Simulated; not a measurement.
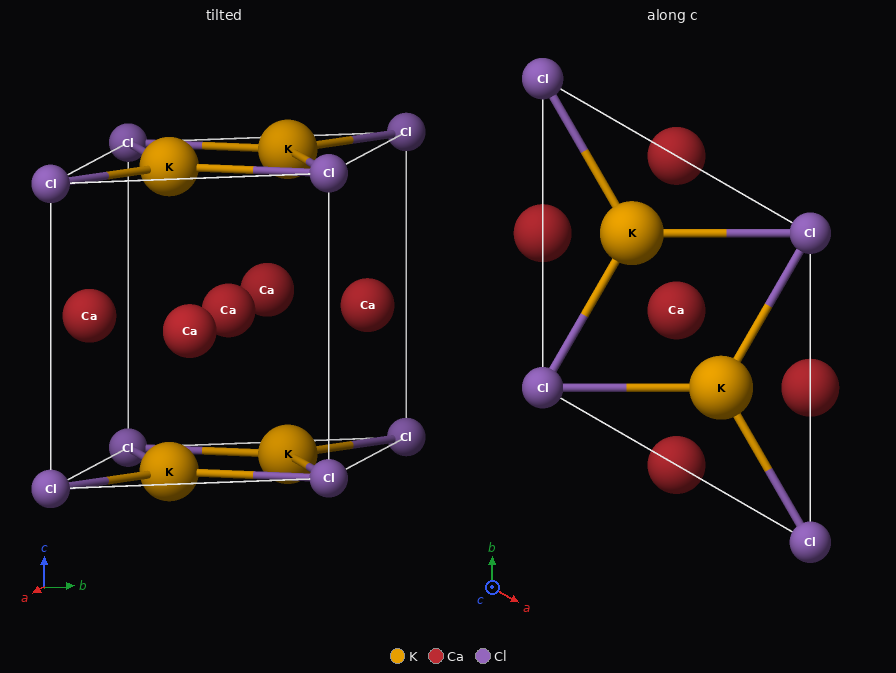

The crystal in a ball-and-stick representation, seen slightly off an axis and along the c axis. One conventional unit cell is outlined, and atoms on its boundary appear in each equivalent place. Cell: a = 7.23 Å, b = 7.23 Å, c = 7.77 Å, α = 90.00°, β = 90.00°, γ = 120.00°.

Source of the structure: a structure type filled with these elements by a generator (whether the compound takes this form wasn't checked). Earlier steps of the study, as a rule a relaxation of our own, may have changed the cell and positions, so they can lie some per cent off the listed ones. It went into a calculation with the program.

What structure is drawn here?

Its composition is K$_{2}$Ca$_{3}$Cl. The lattice is primitive hexagonal and the space group P6/mmm (No. 191). Type of structure: CeCo₃B₂ type. The cell comprises 1 formula unit: 2 K, 3 Ca, 1 Cl. About every Cl there are six K at about 4.2 Å. The bonds build K2Cl layers parallel to (001); Ca atoms get no bond from the drawing's distance rule.

Method used: unnamed code, DFT PBE, scalar-relativistic, plane waves, PAW. It ran with wavefunction cutoff 420 eV, Brillouin-zone sampling on a 6×6×6 mesh, Gaussian smearing of 0.1 eV, no spin polarisation.

What is the band gap, if any?

A metal: bands cross the Fermi level.

List the Bader charges.

K +0.65 e; Ca -0.10 e; Cl -0.98 e.

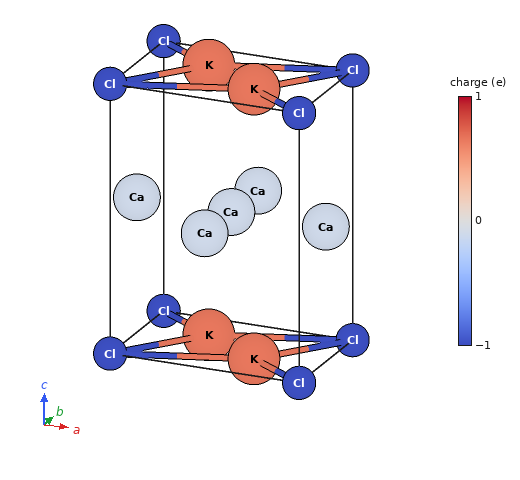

The atoms coloured by those charges. The run's cell of 6 atoms is drawn.

Is the structure relaxed at this level of theory?

Yes. All forces vanish to within 0.01 eV/Å. The pressure is 0.0 GPa, close to zero.

Time and hardware: the PBE single point behind this (6 atoms in its input) took 3.8 min of wall time on one thread of Arm Neoverse N1, with a peak memory of 1.2 GiB. Command: `dft run input.yaml --threads 1 --pin off --max-ram 2560MiB --backend cpu --events-out ev --progress --plain --runs-dir out`. The host was shared, so the time is rough. The program was a development build.
